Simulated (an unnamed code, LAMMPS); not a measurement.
# Amorphous Si0.40C0.60 (202 atoms): cost and accuracy of settings, part 3 of 3

Aim: see how far forces, energy and pressure of amorphous Si0.40C0.60 (202 atoms) move when the settings change, and what each change costs. A setting counts as converged where the r.m.s. difference of forces stays under 1 % of the r.m.s. force.

unnamed code; Kohn-Sham DFT, PBE, PAW (set soft_2), plane waves.

The cell: 81 Si and 121 C. The quench rate of 100 K/ps is orders of magnitude faster than experiment. The network of bonds at the start is that of the classical potential that made the cell. The Brillouin zone is sampled at Γ only, in a cell whose shortest periodic width is 13 Å.

So far. Step 6 (Cutoff 250 eV): Forces differ from the reference by 203 meV/Å r.m.s., 24 % of their size, far over a tolerance of 1 %; the energy by +285 meV/atom and the pressure by +3.4 GPa. The setting is coarser than the default on purpose. Step 7 (Accuracy high): Forces differ from the reference by 0.007 meV/Å r.m.s., 9.0e-4 % of their size, well within a tolerance of 1 %.

**9. The reference in detail (continued)**

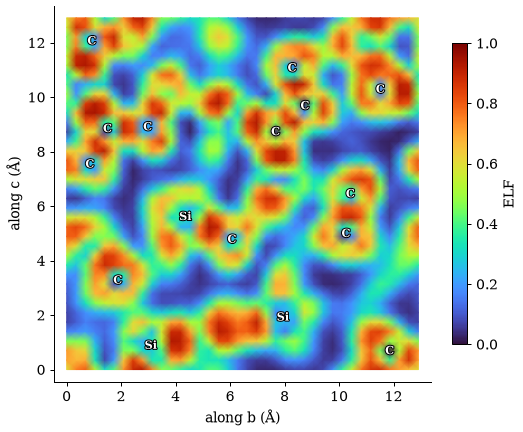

ELF in the bc plane at fractional x = 0.296, with atoms of Si and C within 0.2 Å of it. It is the smooth field of the valence electrons, not physical close to the nuclei. The map starts off the cell's origin, so that atoms lie inside it.

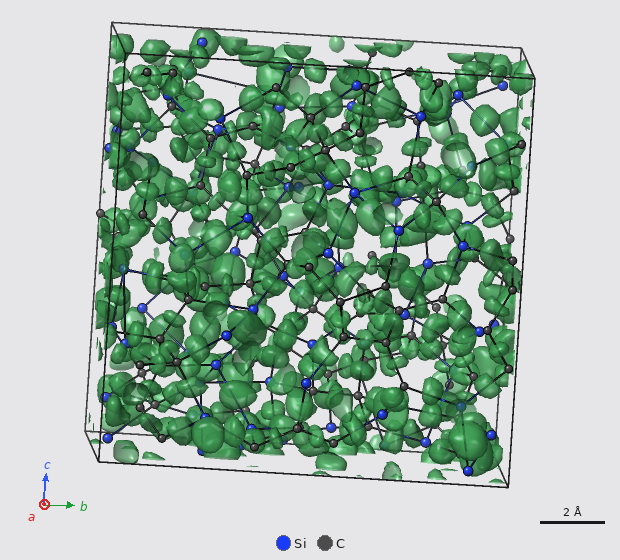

Surface of ELF = 0.85.

Mean Löwdin charges: C -0.34, Si +0.61 e (they miss 1.0 % of the electrons, so they add up to more than the cell's charge). Within 0.4 eV of the Fermi level the largest share is C p (56 % of the projected weight).

**10. Local order**

Bonds and neighbours are counted at the geometry of the runs.

Density 2.88 g/cm³, 10.65 Å³ an atom.

Pair distribution functions g(r), in bins of 0.2 Å:

| r (Å) | total | C-C | C-Si | Si-Si |
| --- | --- | --- | --- | --- |
| 1.40 | 1.43 | 3.99 | 0.00 | 0.00 |
| 1.60 | 0.73 | 2.02 | 0.00 | 0.00 |
| 1.80 | 1.04 | 0.00 | 2.16 | 0.00 |
| 2.00 | 1.17 | 0.00 | 2.43 | 0.00 |
| 2.20 | 0.11 | 0.00 | 0.04 | 0.56 |
| 2.40 | 0.66 | 0.86 | 0.00 | 2.17 |
| 2.60 | 0.90 | 1.66 | 0.58 | 0.16 |
| 2.80 | 1.15 | 0.49 | 2.01 | 0.00 |
| 3.00 | 1.58 | 0.98 | 1.65 | 2.73 |
| 3.20 | 1.14 | 1.18 | 0.87 | 1.86 |
| 3.40 | 1.19 | 1.08 | 1.23 | 1.35 |
| 3.60 | 1.10 | 1.16 | 1.08 | 1.01 |
| 3.80 | 0.86 | 1.02 | 0.80 | 0.67 |
| 4.00 | 0.90 | 0.85 | 1.02 | 0.62 |
| 4.20 | 0.90 | 0.89 | 0.87 | 1.02 |
| 4.40 | 0.89 | 1.06 | 0.82 | 0.69 |
| 4.60 | 0.93 | 1.08 | 0.88 | 0.73 |
| 4.80 | 1.04 | 1.06 | 1.08 | 0.92 |
| 5.00 | 1.00 | 0.93 | 1.00 | 1.13 |
| 5.20 | 0.97 | 0.90 | 0.99 | 1.08 |
| 5.40 | 1.00 | 0.96 | 0.99 | 1.15 |
| 5.60 | 1.09 | 1.05 | 1.11 | 1.12 |
| 5.80 | 1.06 | 1.04 | 1.08 | 1.07 |
| 6.00 | 1.02 | 1.02 | 1.02 | 1.06 |
| 6.20 | 1.03 | 1.03 | 0.99 | 1.10 |
| 6.40 | 0.99 | 1.02 | 0.98 | 0.94 |

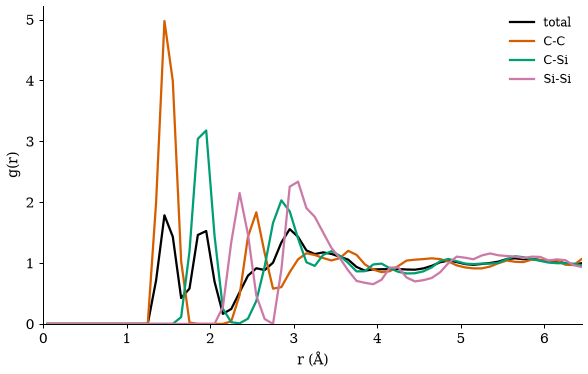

Pair distribution functions, lightly smoothed.

The surroundings of C148, which bears the longest force, nearest first, numbered as they follow in the input and with coordinates relative to it.

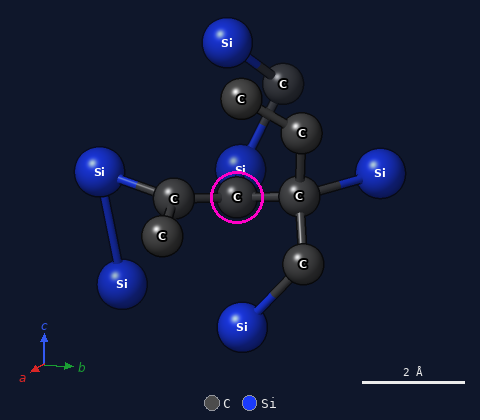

The atoms of the table, within 3.1 Å (arrows a, b, c point along x, y, z); some may hide others; the central atom is ringed.

| atom | x | y | z | distance (Å) | Löwdin charge (e) | Fx | Fy | Fz (eV/Å) |
| --- | --- | --- | --- | --- | --- | --- | --- | --- |
| C148 | 0.00 | 0.00 | 0.00 | 0.00 | -0.27 | 0.96 | -3.21 | 0.93 |
| C128 | 0.24 | 1.41 | 0.20 | 1.44 | -0.14 | -0.80 | 0.30 | 0.55 |
| C154 | 1.15 | -0.88 | 0.16 | 1.46 | -0.24 | -1.54 | 2.29 | -1.01 |
| Si43 | -1.79 | -0.61 | 0.10 | 1.90 | 0.75 | 0.10 | 0.30 | -0.13 |
| C191 | 1.11 | 1.82 | -0.94 | 2.33 | -0.62 | 2.33 | 0.45 | -1.04 |
| C127 | 0.75 | 1.65 | 1.61 | 2.42 | 0.03 | 1.24 | -0.69 | 0.13 |
| Si65 | 0.96 | 0.48 | -2.37 | 2.60 | 0.54 | -0.76 | 0.23 | 0.09 |
| C160 | 2.56 | -0.59 | -0.25 | 2.64 | -0.37 | 0.37 | 0.15 | 1.50 |
| Si54 | 0.73 | -2.61 | 0.45 | 2.75 | 0.45 | 0.68 | -1.01 | 0.49 |
| Si22 | -1.39 | 2.49 | 0.39 | 2.87 | 0.83 | -0.18 | 0.14 | 1.32 |
| C90 | -2.28 | 0.10 | 1.78 | 2.90 | -0.36 | -0.97 | -0.32 | -0.59 |
| C166 | 1.56 | 0.69 | 2.41 | 2.95 | -0.29 | -1.11 | 1.45 | -0.24 |
| Si72 | -0.85 | -0.53 | 2.89 | 3.06 | 0.61 | -0.55 | -0.96 | 0.62 |
| Si77 | 0.10 | -2.38 | -1.94 | 3.07 | 0.50 | -1.17 | 1.04 | 0.43 |

**11. Results**

| Item | Value |
| --- | --- |
| free energy per atom | -404.5540 eV/atom |
| pressure | 4.456 GPa |
| r.m.s. force component | 0.8327 eV/Å |
| wall time of the 5 DFT runs | 4.5 min |

Tightening the reference moves its forces by 9.0e-4 % with the preset high at the same cutoff, within the tolerance. No finished run tests a higher cutoff or a denser k-mesh on its own, so convergence there is open, and in a cell without a clear gap sampling can be the largest error. Of the other numerical variants, cutoff 250 eV (24 %) and cutoff 200 eV (54 %) lie over 1 %. The change to dispersion D3(BJ)+ATM moves the forces by 38 meV/Å r.m.s. (4.6 %).

6 levels are partly filled, by over 2 % (at Γ alone): no clear gap opens at this level. Levels of broken or missing bonds inside a gap of the host would look the same.

What to keep in mind: The geometry was minimised with a classical potential after classical dynamics and isn't relaxed at this level: its force components are 0.83 eV/Å r.m.s. The stress is far from hydrostatic: its diagonal is 3.3, 2.9, 7.2 GPa, compression counted positive. The pressure of 4.5 GPa belongs to a cell and atoms that aren't relaxed at this level.

Wall times in the study that this comes from, which may hold more runs than are used here (Si81C121, 202 atoms), on shared hosts:

| program | run | level | k-mesh | cutoff | hardware | runs | wall time |
| --- | --- | --- | --- | --- | --- | --- | --- |
| unnamed code | SCF and DOS | PBE | 1×1×1 | 420 eV | 4 threads of Arm Neoverse V2 | 2 | 67 to 68 s each |
| unnamed code | SCF and DOS | PBE+D3(BJ) | 1×1×1 | 420 eV | 4 threads of Arm Neoverse V2 | 1 | 67 s |
| unnamed code | SCF and DOS (altered settings) | PBE | 1×1×1 | 200 eV | 4 threads of Arm Neoverse V2 | 1 | 30 s |
| unnamed code | SCF and DOS (altered settings) | PBE | 1×1×1 | 250 eV | 4 threads of Arm Neoverse V2 | 1 | 35 s |

[Hosts, paths, dates, database ids (printed as entryN), source tags and the programs' standing remarks are cut or masked in the printed files.]
